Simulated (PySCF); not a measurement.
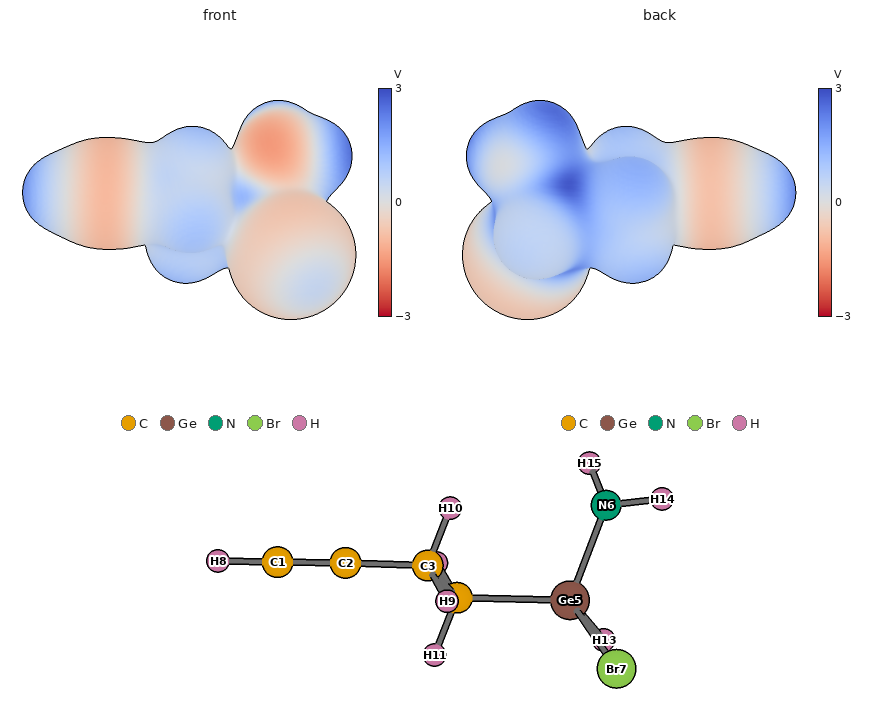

The picture shows: C4H8BrGeN. The molecular electrostatic potential painted on the density surface at 0.004 e/bohr³, seen from the front and from behind; red is negative and blue positive. The bare structure is drawn below in the same view.

Geometry: GFN2-xTB.

Method: wB97X-D/def2-SVPD, SCF density, gas phase (PySCF 2.14.0).

```xyz
15

C     3.5328   -0.4555   -0.1480
C     2.4064   -0.1966    0.1618
C     1.0240    0.1109    0.4631
C     0.1856    0.1050   -0.8167
Ge   -1.7311    0.4849   -0.4422
N    -2.3375   -0.7101    0.7859
Br   -1.9426    2.4803    0.6520
H     4.5291   -0.6760   -0.3900
H     0.9737    1.0951    0.9422
H     0.6353   -0.6299    1.1697
H     0.5756    0.8438   -1.5197
H     0.2594   -0.8682   -1.3046
H    -2.6123    0.6486   -1.6915
H    -3.2273   -0.5349    1.2312
H    -2.2756   -1.6895    0.5539
```

> Which sites attract a positive test charge, and which a negative one?

A positive charge is drawn to the negative regions and a negative charge to the positive ones. The most negative region (about −1.4 V) lies over N6, the most positive (about +2.6 V) over Ge5. Br7 shows a σ-hole: about +0.5 V at the tip opposite its bond, against about −0.5 V on its flanks. N6 is a likely acceptor of a hydrogen bond.

> What dipole moment does the calculation give?

Its dipole moment is 2.70 D.

Timing: the TDDFT wB97X-D/def2-SVPD run behind this (15 atoms in its input) took 2.7 min on one thread of Arm Neoverse N1, with a peak memory of 1.2 GiB. The host was shared, so the time is rough.
